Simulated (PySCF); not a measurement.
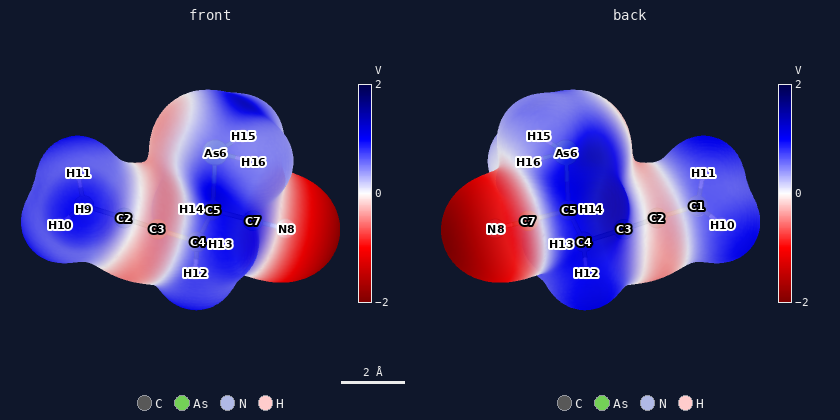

C6H8AsN. The electrostatic potential painted on the density surface at 0.002 e/bohr³, seen from the front and from behind; the colour scale runs from red (negative) to blue (positive).

Geometry: GFN2-xTB.

These are results of B3LYP/def2-SVPD, SCF density, gas phase in PySCF 2.14.0, not measurements.

```
atom    x (Å)    y (Å)    z (Å)
   C   3.2319   0.2839  -0.8046
   C   1.8786  -0.1826  -0.5959
   C   0.7643  -0.5993  -0.4398
   C  -0.5882  -1.0709  -0.2048
   C  -1.2807  -0.1871   0.8480
  As  -1.2719   1.7481   0.2660
   C  -2.6334  -0.5944   1.0600
   N  -3.7299  -0.8968   1.1969
   H   3.4623   0.2943  -1.8694
   H   3.9363  -0.3741  -0.2959
   H   3.3418   1.2933  -0.4097
   H  -0.5615  -2.1124   0.1344
   H  -1.1537  -1.0324  -1.1438
   H  -0.7343  -0.2437   1.7983
   H  -2.3478   2.1401   1.2375
   H  -2.3215   1.5429  -0.7886
```

Q: Which sites attract a positive test charge, and which a negative one?

A: A positive charge is drawn to the negative regions and a negative charge to the positive ones. The most negative region (about −1.9 V) lies over N8, the most positive (about +1.3 V) over As6 and H14. N8 is a likely acceptor of a hydrogen bond.

Time and hardware: the TDDFT B3LYP/def2-SVPD run behind this (16 atoms in its input) took 2.2 min of wall time on one thread of Arm Neoverse N1, with a peak memory of 0.97 GiB. The host was shared with other jobs, which can slow a run.
